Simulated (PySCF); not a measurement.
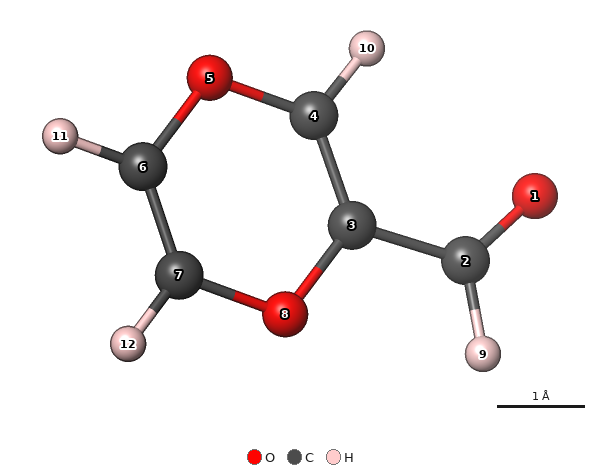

Fig. 1: The input geometry (ball-and-stick view, seen at a tilt; atoms are numbered from 1 in the order of the input). Bond lengths as drawn: C–C 1.32 to 1.45 Å, C–H 1.07 to 1.10 Å and C–O 1.21 to 1.40 Å.

Run report: C5H4O3, excited-state calculation

System: C5H4O3.
Method: TDDFT PBE0/def2-SVP, vertical, IEF-PCM chloroform (non-equilibrium linear response), core orbitals frozen in the response (PySCF 2.14.0).

The geometry comes from this level: GFN2-xTB. It belongs to a series of runs on one base structure; here: solvent chloroform; PBE0/def2-SVP; 12 states; grid level 1.

### Input
```
{"job": {"kind": "uv", "xc": "PBE0", "basis": "def2-SVP", "solvent": "chloroform", "nstates": 12, "ntriplets": 5, "tda": false, "grid": 1}, "charge": 0, "multiplicity": 1}
O     -2.615742    -1.576933     0.238005
C     -1.776308    -1.183999    -0.537135
C     -0.608141    -0.401813    -0.166864
C     -0.354614    -0.040440     1.099990
O      0.710795     0.682747     1.503817
C      1.556799     1.033469     0.445466
C      1.323934     0.687106    -0.808465
O      0.239964    -0.049208    -1.226503
H     -1.829406    -1.390990    -1.619832
H     -1.021165    -0.323236     1.899795
H      2.403326     1.608178     0.771016
H      1.971756     0.954433    -1.625316
```

The first line tells a small driver script what to run in PySCF; the rest is the geometry in Å.

Launch command:
```bash
OMP_NUM_THREADS=1 python <driver script> task.json out
```

### Output
```
final grid: 51328 points
cycle   1  E = -417.5952604422  dE =  1.639e+00  |g| = 9.138e-01  |ddm| = 4.060e+00
cycle   2  E = -417.1559723700  dE =  4.393e-01  |g| = 1.717e+00  |ddm| = 3.276e+00
cycle   3  E = -417.7538447331  dE = -5.979e-01  |g| = 1.673e-01  |ddm| = 2.516e+00
cycle   4  E = -417.7576219365  dE = -3.777e-03  |g| = 1.043e-01  |ddm| = 2.326e-01
cycle   5  E = -417.7595595917  dE = -1.938e-03  |g| = 1.462e-02  |ddm| = 9.211e-02
cycle   6  E = -417.7596031987  dE = -4.361e-05  |g| = 5.628e-03  |ddm| = 1.808e-02
cycle   7  E = -417.7596095634  dE = -6.365e-06  |g| = 2.179e-03  |ddm| = 7.322e-03
cycle   8  E = -417.7596105157  dE = -9.522e-07  |g| = 8.963e-04  |ddm| = 3.112e-03
cycle   9  E = -417.7596106876  dE = -1.720e-07  |g| = 2.961e-04  |ddm| = 1.249e-03
cycle  10  E = -417.7596107069  dE = -1.928e-08  |g| = 7.089e-05  |ddm| = 3.675e-04
cycle  11  E = -417.7596107083  dE = -1.382e-09  |g| = 2.711e-05  |ddm| = 1.639e-04
cycle  12  E = -417.7596107085  dE = -1.633e-10  |g| = 9.066e-06  |ddm| = 2.690e-05
converged SCF energy = -417.7596107085

Static polarisability (au): isotropic 67.775, principal 33.380 72.984 96.960

Singlet excitations
state   eV       nm        f      main configurations
  1   3.0447    407.2   0.04117   H->L 0.98
  2   3.8422    322.7   0.00014   H-1->L 0.96
  3   5.4470    227.6   0.03600   H->L+1 0.83, H-2->L 0.14
  4   5.9998    206.6   0.01015   H->L+2 0.99
  5   6.1409    201.9   0.28675   H-2->L 0.80, H->L+1 0.12
  6   6.7775    182.9   0.00020   H-3->L 0.86, H-1->L+1 0.11
  7   7.0387    176.1   0.00177   H-1->L+1 0.80, H-3->L 0.12
  8   7.3093    169.6   0.00004   H->L+3 0.95
  9   7.8018    158.9   0.00024   H->L+5 0.95
 10   7.8244    158.5   0.04176   H->L+4 0.69, H-2->L+1 0.26
 11   8.2583    150.1   0.04569   H-1->L+2 0.72, H-4->L 0.22
 12   8.3824    147.9   0.00074   H->L+6 0.94

Triplet excitations (Tamm-Dancoff, eV): 2.0737 3.3177 3.8815 4.8901 5.4975
```

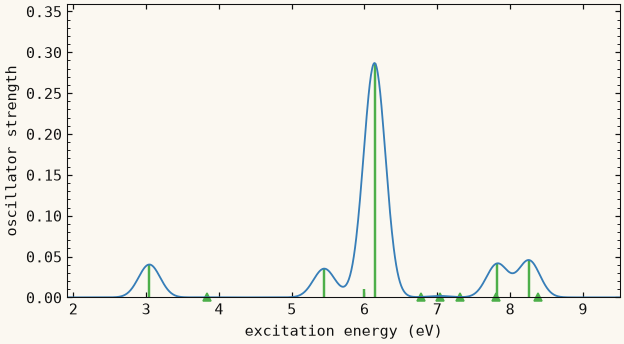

Fig. 2: Computed excitations as sticks (degenerate states added up, dark ones marked on the axis), with a Gaussian envelope of 0.35 eV full width at half maximum, scaled to the tallest. Of the 12 states the lowest lies at 3.04 eV (f = 0.041); the strongest line is at 6.14 eV, or 202 nm (f = 0.287).

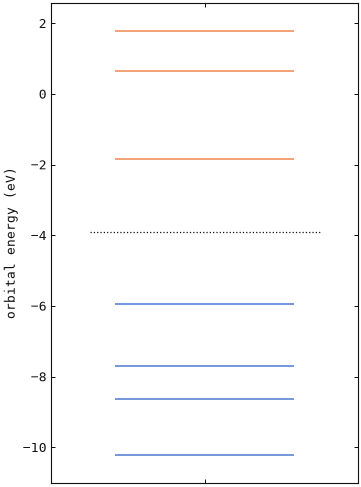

Fig. 3: Orbital energies near the frontier; the dotted line parts filled from empty levels, and levels within 0.02 eV of each other stand side by side. Highest filled −5.94 eV, lowest empty −1.85 eV, 4.09 eV apart.

### Results in brief

```tsv
quantity	value
outcome	converged
total energy	−417.759611 hartree
HOMO	−5.94 eV
LUMO	−1.85 eV
dipole moment	3.87 D
mean polarisability	67.77 a.u.
lowest singlet excitation	3.04 eV
hardware	1 CPU thread, shared host
wall time	19 s
peak memory	0.73 GiB
```

### Remarks

Settings chosen away from the usual ones: solvent chloroform; PBE0/def2-SVP; 12 states; grid level 1.

Hardware: one thread of Arm Neoverse V1. The machine was shared with other jobs.
